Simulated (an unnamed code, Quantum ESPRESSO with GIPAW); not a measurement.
# From a model of amorphous Si₁₁P₄O₃₂ to its ¹⁷O spectrum

The model of amorphous phosphorus-doped silica has 47 atoms (Si₁₁P₄O₃₂). It was melted and quenched by classical molecular dynamics and then relaxed with PBE. GIPAW shieldings (PBE, Quantum ESPRESSO) of its 32 O atoms became shifts by a line fitted to 7 measured values of crystals (zero: liquid water), with a scatter of 5.0 ppm, and field gradients by the unnamed code gave the quadrupolar shapes. The spectrum is drawn for fast spinning at 18.8 T, each atom's line broadened by 8 ppm. The legend counts the atoms of each kind.

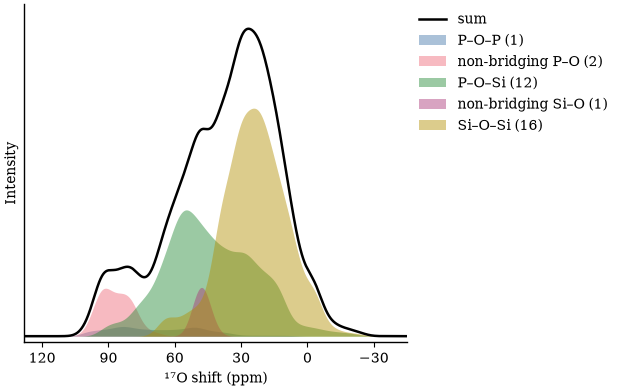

On average the isotropic shift is 108.9 ppm for P–O–P (one atom), 100.4 ppm for non-bridging P–O, 79.1 ppm for P–O–Si, 52.5 ppm for non-bridging Si–O (one atom) and 45.4 ppm for Si–O–Si. No two atoms of a glass have quite the same surroundings, which spreads their shifts into a band. Its humps here come from there being just 32 atoms. At 18.8 T the second-order quadrupolar effect moves the lines to the right of these isotropic shifts, by 26 ppm on average, and gives them a tail; both fall with the square of the field. Computed so, ¹⁷O couplings come out about 10 to 20 % above those measured in silica. Real glasses cool far more slowly; the model shows how kinds of atom differ, and its counts of them shouldn't be taken over.

Wall times in the study that this comes from, which may hold more runs than are used here (PBE, Si11P4O32, 47 atoms), on shared hosts:

| program | run | k-mesh | cutoff | hardware | wall time |
| --- | --- | --- | --- | --- | --- |
| unnamed code | cell relaxation | 2×2×2 | 420 eV | 4 threads of Arm Neoverse V1 | 6.9 min |
| unnamed code | SCF and fields at the nuclei | 2×2×2 | 420 eV | 4 threads of Arm Neoverse V1 | 38 s |

Each time is that of one step. Some steps read the files of earlier runs, which need not all be listed here.

[This study's Quantum ESPRESSO runs used a patched development version (8.0dev).]
